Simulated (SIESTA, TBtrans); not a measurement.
# 3 layers of LiF(001) between Fe (100) leads (relaxed at zero bias, lead layers held): electron transport, part 3 of 5

Which level of theory is enough for the transmission of 3 layers of LiF(001) between Fe (100) leads (relaxed at zero bias, lead layers held)? The current runs along the third cell vector; the first and last atoms are layers of the leads.

SIESTA 5.4.2 and TBtrans 5.4.2; PBE, numerical atomic orbitals (DZP), PseudoDojo norm-conserving files converted to PSML; other levels are named step by step (the session's first sound run).

So far. Step 2 (Relaxation with the leads held): The path lists 9 of the run's 10 geometries; the energy of the last one is missing from the table. From the first geometry to the last the energy changes by -0.101 eV. Step 3 (The electrode): SIESTA lists orbital radii in bohr. The longest on the lead's atoms, 6.58 bohr, is 3.48 Å, so two such orbitals overlap up to 6.96 Å; the nearest atoms of layers two apart are 10.23 Å apart.

### 4. The junction at zero bias, case PBE, DZP, periodic

This step: PBE, numerical atomic orbitals (DZP), PseudoDojo norm-conserving files converted to PSML; periodic run of the junction (SIESTA 5.4.2).

System of this step: 3 layers of LiF(001) between Fe (100) leads as built, then relaxed. The cell holds 23 atoms: 17 Fe, 3 F and 3 Li. Cell: a = 2.866 Å, b = 2.866 Å, c = 31.508 Å, α = 90.0°, β = 90.0°, γ = 90.0°. Regions: left electrode layer, 6 atoms (6 Fe); scattering region, 11 atoms (5 Fe, 3 F and 3 Li); right electrode layer, 6 atoms (6 Fe). The structure's axis is c.

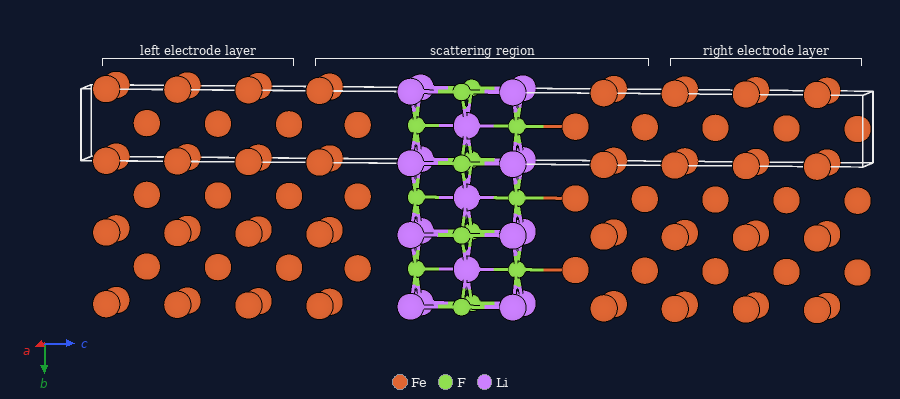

The cell of this step (iron orange, fluorine green, lithium purple). 1×3×1 cells are drawn. Some periodic images of atoms are drawn too.

The junction runs as a periodic cell, and its Hamiltonian is saved for the transmission.

The input, DEV.fdf:

```
SystemLabel DEV
NumberOfAtoms 23
NumberOfSpecies 3
%block ChemicalSpeciesLabel
  1 26 Fe
  2 9 F
  3 3 Li
%endblock ChemicalSpeciesLabel
LatticeConstant 1.0 Ang
%block LatticeVectors
  2.866000 0.000000 0.000000
  0.000000 2.866000 0.000000
  0.000000 0.000000 31.508000
%endblock LatticeVectors
AtomicCoordinatesFormat Ang
%block AtomicCoordinatesAndAtomicSpecies
  0.000000 0.000000 0.716500 1
  1.433000 1.433000 2.149500 1
  0.000000 0.000000 3.582500 1
  1.433000 1.433000 5.015500 1
  0.000000 0.000000 6.448500 1
  1.433000 1.433000 7.881500 1
  0.000000 0.000000 9.311844 1
  1.433000 1.433000 10.647414 1
  1.433000 1.433000 13.003378 2
  0.000000 -0.000000 12.976508 3
  0.000000 -0.000000 15.035787 2
  1.433000 1.433000 15.036989 3
  1.433000 1.433000 17.062105 2
  0.000000 -0.000000 17.097901 3
  1.433000 1.433000 19.421645 1
  0.000000 -0.000000 20.763688 1
  1.433000 1.433000 22.215342 1
  0.000000 0.000000 23.626500 1
  1.433000 1.433000 25.059500 1
  0.000000 0.000000 26.492500 1
  1.433000 1.433000 27.925500 1
  0.000000 0.000000 29.358500 1
  1.433000 1.433000 30.791500 1
%endblock AtomicCoordinatesAndAtomicSpecies
%block DM.InitSpin
  1 2.60
  2 2.60
  3 2.60
  4 2.60
  5 2.60
  6 2.60
  7 2.60
  8 2.60
  15 2.60
  16 2.60
  17 2.60
  18 2.60
  19 2.60
  20 2.60
  21 2.60
  22 2.60
  23 2.60
%endblock DM.InitSpin
XC.Functional GGA
XC.Authors PBE
PAO.BasisSize DZP
PAO.EnergyShift 0.01 Ry
PAO.SplitNorm 0.15
Mesh.Cutoff 300 Ry
ElectronicTemperature 300 K
Spin polarized
MaxSCFIterations 200
SCF.MustConverge true
SCF.DM.Tolerance 0.0001
SCF.H.Tolerance 0.001 eV
SCF.Mixer.Method Pulay
SCF.Mixer.Weight 0.05
SCF.Mixer.History 10
WriteMullikenPop 1
PAO.Polarization.NonPerturbative true
%block kgrid.MonkhorstPack
  10 0 0 0.0
  0 10 0 0.0
  0 0 2 0.0
%endblock kgrid.MonkhorstPack
%block TS.Elecs
  Left
  Right
%endblock TS.Elecs
%block TS.Elec.Left
  HS ELEC.TSHS
  DM-init bulk
  chemical-potential Left
  semi-inf-direction -A3
  electrode-position 1
  bulk true
  Eta 0.0001 eV
  Out-of-core true
  tbt.Out-of-core false
%endblock TS.Elec.Left
%block TS.Elec.Right
  HS ELEC.TSHS
  DM-init bulk
  chemical-potential Right
  semi-inf-direction +A3
  electrode-position end -1
  bulk true
  Eta 0.0001 eV
  Out-of-core true
  tbt.Out-of-core false
%endblock TS.Elec.Right
%block TS.ChemPots
  Left
  Right
%endblock TS.ChemPots
%block TS.ChemPot.Left
  mu V/2
  contour.eq
    begin
      C-Left
      T-Left
    end
%endblock TS.ChemPot.Left
%block TS.Contour.C-Left
  part circle
  from -110.0 eV + V/2 to -10 kT + V/2
  points 40
  method g-legendre
%endblock TS.Contour.C-Left
%block TS.Contour.T-Left
  part tail
  from prev to inf
  points 10
  method g-fermi
%endblock TS.Contour.T-Left
%block TS.ChemPot.Right
  mu -V/2
  contour.eq
    begin
      C-Right
      T-Right
    end
%endblock TS.ChemPot.Right
%block TS.Contour.C-Right
  part circle
  from -110.0 eV - V/2 to -10 kT - V/2
  points 40
  method g-legendre
%endblock TS.Contour.C-Right
%block TS.Contour.T-Right
  part tail
  from prev to inf
  points 10
  method g-fermi
%endblock TS.Contour.T-Right
TS.Elecs.Neglect.Principal true
TS.Contours.Eq.Pole 2.5 eV
%block TS.Contours.nEq
  neq
%endblock TS.Contours.nEq
%block TS.Contour.nEq.neq
  part line
  from -|V|/2 - 5 kT to |V|/2 + 5 kT
  delta 0.02 eV
  method mid-rule
%endblock TS.Contour.nEq.neq
Diag.ParallelOverK true
SaveElectrostaticPotential true
DM.UseSaveDM true
SolutionMethod diagon
TS.HS.Save true
```

Launch:

```bash
> OMP_NUM_THREADS=1 mpirun -n 4 siesta DEV.fdf > periodic.scf0.out
```

Output:

```text
[set-up: chosen lines alone; mixer, timer, moment and ruler lines and repeats of a warning are left out throughout]
                           *  WELCOME TO SIESTA  *
reinit: Reading from file DEV.fdf
reinit: System Label: DEV
Semicore shell(s) with  8 electrons included in the valence for Fe
Semicore shell(s) with  2 electrons included in the valence for Li
# WARNING: This information might be incomplete!
siesta: System type = bulk
initatomlists: Number of atoms, orbitals, and projectors:     23   380   369
redata: Spin configuration                          = collinear
redata: Mesh Cutoff                                 =   300.0000 Ry
redata: Max. number of SCF Iter                     =      200
Total number of electrons:   302.000000
siesta: k-grid: Number of k-points = 116
Attempting to read DM from file... Failed...
InitMesh: MESH = 30 x 30 x 360 = 324000
InitMesh: Mesh cutoff (required, used) =   300.000   302.825 Ry
[...]
iscf     Eharris(eV)        E_KS(eV)     FreeEng(eV)     dDmax    Ef(eV) dHmax(eV)
   scf:    1   -60227.901171   -60474.178851   -60474.232268  0.527102 -2.286930 59.388352
   scf:    2   -52939.902083   -58120.360775   -58120.403838  0.741341 -2.996255407.217149
   scf:    3   -56985.669903   -60035.251139   -60035.306938  0.712677 -2.922410223.877183
   scf:    4   -60362.765386   -60405.030075   -60405.075359  0.189230 -3.152859111.447380
   scf:    5   -60204.180175   -60418.814260   -60418.856313  0.250550 -3.227971108.721314
   scf:    6   -60501.838296   -60538.693127   -60538.729211  0.355998 -3.697359 29.736317
   scf:    7   -60558.245579   -60553.415358   -60553.452241  0.059395 -4.032520 22.322910
   scf:    8   -60564.077308   -60563.482402   -60563.524175  0.064896 -4.371442  9.913051
   scf:    9   -60539.138255   -60558.743774   -60558.797715  0.120263 -4.992687 31.783349
   scf:   10   -60568.335483   -60570.259645   -60570.301331  0.108704 -4.987574  6.075345
   scf:   11   -60564.873951   -60569.100582   -60569.145856  0.048489 -5.084537 12.449164
   scf:   12   -60563.201662   -60569.610749   -60569.645279  0.087063 -4.978393 10.504964
   scf:   13   -60571.679408   -60570.852560   -60570.888749  0.017907 -4.981010  6.120965
   scf:   14   -60571.486497   -60571.260405   -60571.298121  0.011046 -4.982757  2.472631
   scf:   15   -60571.362131   -60571.325005   -60571.363453  0.003833 -4.987188  0.967425
   scf:   16   -60571.369522   -60571.351328   -60571.390165  0.003313 -4.986699  0.421681
   scf:   17   -60571.396148   -60571.381407   -60571.419681  0.007887 -4.986038  1.237312
   scf:   18   -60571.439544   -60571.411425   -60571.448890  0.012206 -4.984539  1.462339
   scf:   19   -60571.454304   -60571.434527   -60571.471894  0.002922 -4.988546  0.925753
   scf:   20   -60571.453436   -60571.444827   -60571.482175  0.001353 -4.990148  0.601786
   scf:   21   -60571.456119   -60571.450627   -60571.487791  0.001438 -4.992221  0.454186
   scf:   22   -60571.460042   -60571.455370   -60571.492153  0.001986 -4.992233  0.483245
   scf:   23   -60571.471833   -60571.463391   -60571.499129  0.006493 -4.988480  0.574826
   scf:   24   -60571.470124   -60571.467287   -60571.502945  0.001094 -4.988702  0.300553
   scf:   25   -60571.469668   -60571.468628   -60571.504181  0.000925 -4.986670  0.144763
   scf:   26   -60571.469627   -60571.469264   -60571.504717  0.000686 -4.986160  0.042305
   scf:   27   -60571.470003   -60571.469639   -60571.504969  0.000783 -4.985398  0.030855
   scf:   28   -60571.469556   -60571.469602   -60571.504956  0.000443 -4.985277  0.039408
   scf:   29   -60571.470436   -60571.470008   -60571.505170  0.000885 -4.985159  0.021912
   scf:   30   -60571.470065   -60571.470037   -60571.505186  0.000154 -4.985070  0.018620
   scf:   31   -60571.470365   -60571.470200   -60571.505256  0.000390 -4.984955  0.022023
   scf:   32   -60571.470397   -60571.470298   -60571.505291  0.000237 -4.984716  0.016203
   scf:   33   -60571.470416   -60571.470357   -60571.505303  0.000182 -4.984654  0.009075
   scf:   34   -60571.470410   -60571.470383   -60571.505319  0.000121 -4.984687  0.006645
   scf:   35   -60571.470457   -60571.470420   -60571.505333  0.000102 -4.984536  0.005803
   scf:   36   -60571.470484   -60571.470452   -60571.505350  0.000172 -4.984434  0.005610
   scf:   37   -60571.470514   -60571.470482   -60571.505363  0.000189 -4.984346  0.004670
   scf:   38   -60571.470495   -60571.470488   -60571.505365  0.000065 -4.984359  0.004143
   scf:   39   -60571.470550   -60571.470519   -60571.505373  0.000134 -4.984369  0.005426
   scf:   40   -60571.470596   -60571.470557   -60571.505380  0.000133 -4.984348  0.004591
   scf:   41   -60571.470574   -60571.470565   -60571.505382  0.000038 -4.984331  0.003711
   scf:   42   -60571.470644   -60571.470604   -60571.505387  0.000133 -4.984197  0.002663
   scf:   43   -60571.470646   -60571.470625   -60571.505389  0.000122 -4.984115  0.002397
   scf:   44   -60571.470622   -60571.470624   -60571.505390  0.000032 -4.984124  0.001406
   scf:   45   -60571.470625   -60571.470624   -60571.505390  0.000042 -4.984109  0.001213
   scf:   46   -60571.470641   -60571.470633   -60571.505391  0.000055 -4.984081  0.000957
SCF Convergence by DM+H criterion
max |DM_out - DM_in|         :     0.0000553803
max |H_out - H_in|      (eV) :     0.0009569784
SCF cycle converged after 46 iterations
[...]
siesta: E_KS(eV) =           -60571.4706
[...]
Max    0.285091    constrained
[...]
siesta: Final energy (eV):
siesta:  Band Struct. =  -10678.817910
siesta:       Kinetic =   28430.647225
siesta:       Hartree =   57393.942468
siesta:         Edftu =       0.000000
siesta:       Eso     =       0.000000
siesta:    Ext. field =       0.000000
siesta:         Exch. =   -8346.649651
siesta:         Corr. =    -476.860571
siesta:     Bulk bias =       0.000000
siesta:   Exch.-corr. =   -8823.510223
siesta:  Ion-electron = -144946.276648
siesta:       Ion-ion =    7373.726545
siesta:       Ekinion =       0.000000
siesta: D3 dispersion =       0.000000
siesta:         Total =  -60571.470633
siesta:         Fermi =      -4.984081
siesta: Atomic forces (eV/Ang):
siesta:      1    0.000000    0.000000   -0.041399
siesta:      2   -0.000000   -0.000000    0.027915
siesta:      3    0.000000    0.000000   -0.049656
siesta:      4    0.000000   -0.000000   -0.022345
siesta:      5    0.000000    0.000000   -0.090117
siesta:      6    0.000000   -0.000000   -0.266825
siesta:      7    0.000000    0.000000    0.021005
siesta:      8    0.000000    0.000000    0.025141
siesta:      9    0.000000    0.000000    0.007204
siesta:     10   -0.000000   -0.000000   -0.036329
siesta:     11    0.000000   -0.000000   -0.007053
siesta:     12    0.000000    0.000000   -0.003925
siesta:     13    0.000000    0.000000    0.024658
siesta:     14    0.000000   -0.000000    0.028660
siesta:     15    0.000000   -0.000000    0.114018
siesta:     16    0.000000    0.000000   -0.016432
siesta:     17    0.000000    0.000000   -0.043409
siesta:     18   -0.000000   -0.000000    0.285091
siesta:     19    0.000000   -0.000000    0.006060
siesta:     20    0.000000    0.000000    0.043898
siesta:     21   -0.000000   -0.000000   -0.022936
siesta:     22    0.000000   -0.000000    0.023603
siesta:     23    0.000000    0.000000    0.010872
siesta: ----------------------------------------
siesta:    Tot    0.000000    0.000000    0.017700
[...]
WARNING: BASIS_ENTHALPY and BASIS_HARRIS_ENTHALPY files are deprecated. They will be removed in future releases.
[...]
Mulliken Atomic Populations:
Atom #   charge [q] valence [e]      Sz [e]  Species
     1    -0.000887   16.000887    2.320498  Fe
     2    -0.000256   16.000256    2.325007  Fe
     3    -0.001028   16.001028    2.337774  Fe
     4     0.001173   15.998827    2.370029  Fe
     5    -0.002368   16.002368    2.399735  Fe
     6     0.024416   15.975584    2.513451  Fe
     7    -0.212912   16.212912    2.393410  Fe
     8     0.340107   15.659893    3.106038  Fe
     9    -0.334939    7.334939    0.021803  F
    10     0.160988    2.839012   -0.039819  Li
    11    -0.387727    7.387727    0.000743  F
    12     0.440555    2.559445    0.010729  Li
    13    -0.335743    7.335743    0.022015  F
    14     0.157954    2.842046   -0.039222  Li
    15     0.339469   15.660531    3.106185  Fe
    16    -0.206933   16.206933    2.406094  Fe
    17     0.023421   15.976579    2.508381  Fe
    18    -0.007044   16.007044    2.373254  Fe
    19     0.003018   15.996982    2.368833  Fe
    20    -0.001832   16.001832    2.335795  Fe
    21     0.000909   15.999091    2.326753  Fe
    22    -0.001156   16.001156    2.321475  Fe
    23     0.000815   15.999185    2.314272  Fe
-------------------------------------------
 Total     0.000000               41.803233
[...]
Job completed
Job completed
```

Elapsed: 16 min, on 4 MPI ranks of Intel Xeon Platinum 8259CL at 2.50GHz (Skylake/Cascade Lake), shared host; peak memory 1.2 GiB.

Numbers from this step:

* free energy: -60571.5054 eV
* Fermi energy: -4.984 eV
* orbitals: 380

Mulliken moment by atom:

| atom | Mulliken moment (μB) |
| --- | --- |
| Fe1 | 2.32 |
| Fe2 | 2.33 |
| Fe3 | 2.34 |
| Fe4 | 2.37 |
| Fe5 | 2.40 |
| Fe6 | 2.51 |
| Fe7 | 2.39 |
| Fe8 | 3.11 |
| F9 | 0.02 |
| Li10 | -0.04 |
| F11 | 0.00 |
| Li12 | 0.01 |
| F13 | 0.02 |
| Li14 | -0.04 |
| Fe15 | 3.11 |
| Fe16 | 2.41 |
| Fe17 | 2.51 |
| Fe18 | 2.37 |
| Fe19 | 2.37 |
| Fe20 | 2.34 |
| Fe21 | 2.33 |
| Fe22 | 2.32 |
| Fe23 | 2.31 |

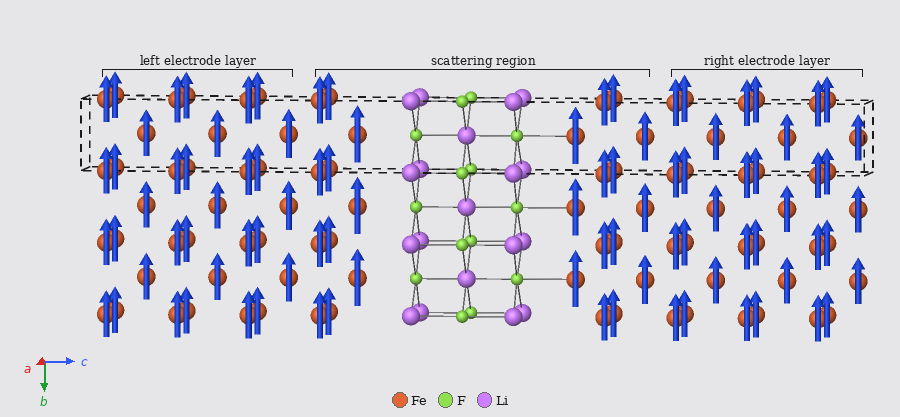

Mulliken moment as arrows, the longest 3.11 μB. Up and down stand for the sign. Arrows give size and sign along the axis of quantisation, drawn up and down the page. 1×3×1 cells are drawn. Some periodic images of atoms are drawn too.

This run is periodic; the leads' self-energies come in only at the next step.

[end of part 3 of 5]

[Logs are printed without paths, hosts, clocks, repeated set-up lines and the standing remarks that a program may print on its own settings, such as how far it seeks lower states.]

[Hosts, paths, dates, database ids (printed as entryN), source tags and the programs' standing remarks are cut or masked in the printed files.]

[The hand estimate by Mott's formula is printed only where it lies within 25 % of the full integral.]
